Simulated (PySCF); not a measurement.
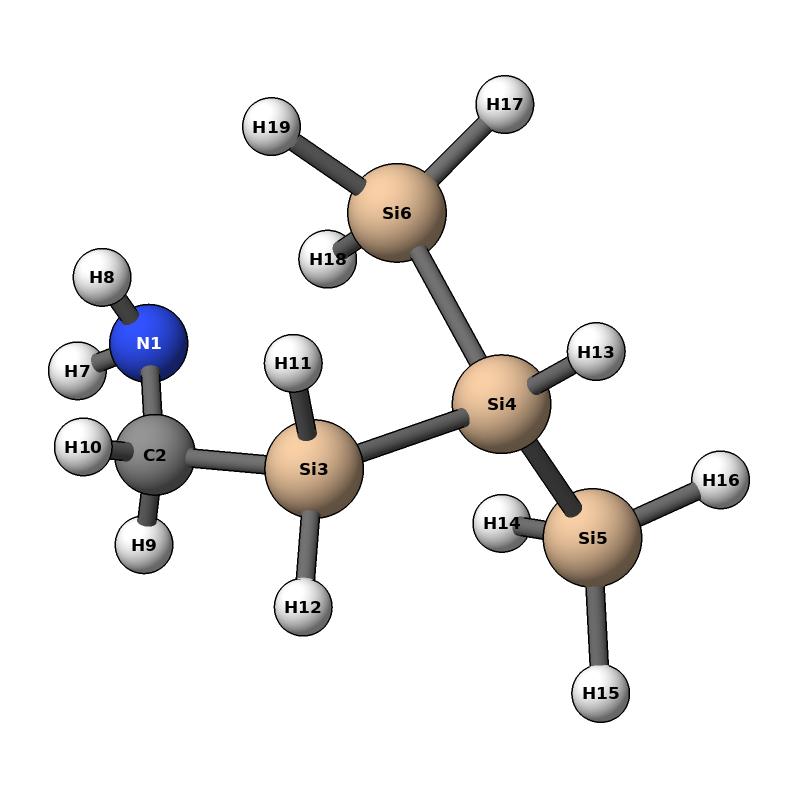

Geometry: a frame of a GFN2-xTB molecular-dynamics simulation, not a minimum. Properties computed with GIAO PBE0/pcSseg-1 NMR shielding, non-relativistic, gas phase (PySCF 2.14.0). Principal shieldings σ11 ≤ σ22 ≤ σ33, span Ω = σ33 − σ11, skew κ = 3(σiso − σ22)/Ω.

Give the shielding tensors of the C atoms.

```
atom    σ11    σ22    σ33   σiso     Ω     κ
  C2  122.6  152.0  195.9  156.8  73.3  0.20
```

Shieldings and span in ppm.

Timing: the PBE0/pcSseg-1 NMR shielding run behind this (19 atoms in its input) needed 74 s on one thread (processor not recorded).
